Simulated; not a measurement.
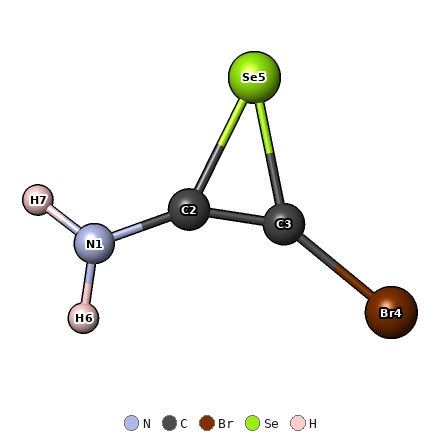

The system is C2H2BrNSe, SMILES NC1=C(Br)[Se]1; the picture shows the reference structure. Coordinates scanned: (1) bond length N1–H7; (2) angle C2–N1–H7. Nothing is relaxed (all other coordinates rigid). The scan uses an 11 × 11 grid. Energies: kJ/mol, counted from the lowest grid point. These are results of RHF/def2-SVP, not measurements.

Its coordinates:

```
atom    x (Å)    y (Å)    z (Å)
   N   0.8650   0.3191   0.9382
   C   0.0575   0.1742  -0.1311
   C  -0.6776  -0.5369  -0.8863
  Br  -1.4467  -2.1621  -1.2569
  Se  -0.5076   1.2832  -1.6418
   H   0.8010  -0.3932   1.6394
   H   0.9697   1.2475   1.2927
```

Range: bond length N1–H7 from 0.859 to 1.399 Å; angle C2–N1–H7 from 91.4 to 141.4°.

**What will the energy surface look like?**

The lowest grid point is at bond length N1–H7 = 1.021 Å, angle C2–N1–H7 = 116.4°. No other kind of well shows on this grid. The highest grid point, bond length N1–H7 = 1.399 Å, angle C2–N1–H7 = 141.4°, lies 266 kJ/mol above the lowest. Round the minimum the two coordinates are nearly uncoupled.

```csv
"angle C2–N1–H7 ↓, bond length N1–H7 →",0.859,0.913,0.967,1.021,1.075,1.129,1.183,1.237,1.291,1.345,1.399
141.4,125,82,64,63,76,97,125,157,192,229,266
136.4,104,60,41,41,53,75,102,134,169,205,242
131.4,87,43,24,23,35,57,84,116,150,186,223
126.4,75,31,12,11,22,43,70,102,136,172,208
121.4,67,23,4,3,14,35,62,93,126,162,198
116.4,66,21,2,0,11,31,58,89,122,157,193
111.4,69,24,4,2,13,33,59,89,122,157,192
106.4,78,33,13,10,21,40,65,95,128,162,196
101.4,93,48,27,24,33,52,77,106,138,171,206
96.4,114,68,46,43,52,70,94,123,154,186,220
91.4,141,94,72,68,76,93,117,144,175,206,239
```

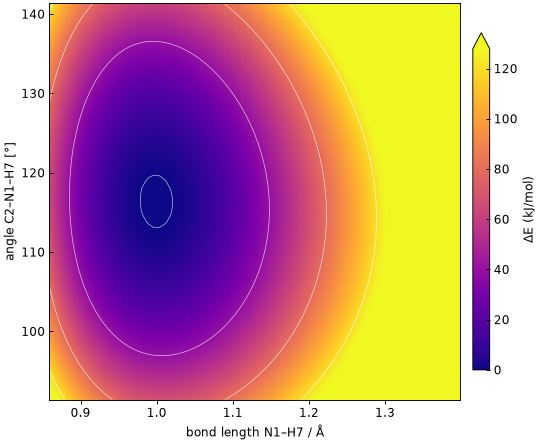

Drawn: a smooth colour map with a few white contour lines, one colour for all values above the top of the scale. Between grid points the surface is interpolated.

Each point was launched as `dft run input.yaml --threads 1 --pin off --max-ram 2560MiB --backend cpu --events-out ev --progress --plain --runs-dir out`. The whole map (121 points run) took 8.3 min on 1 thread of Arm Neoverse V2, with other jobs on the host.
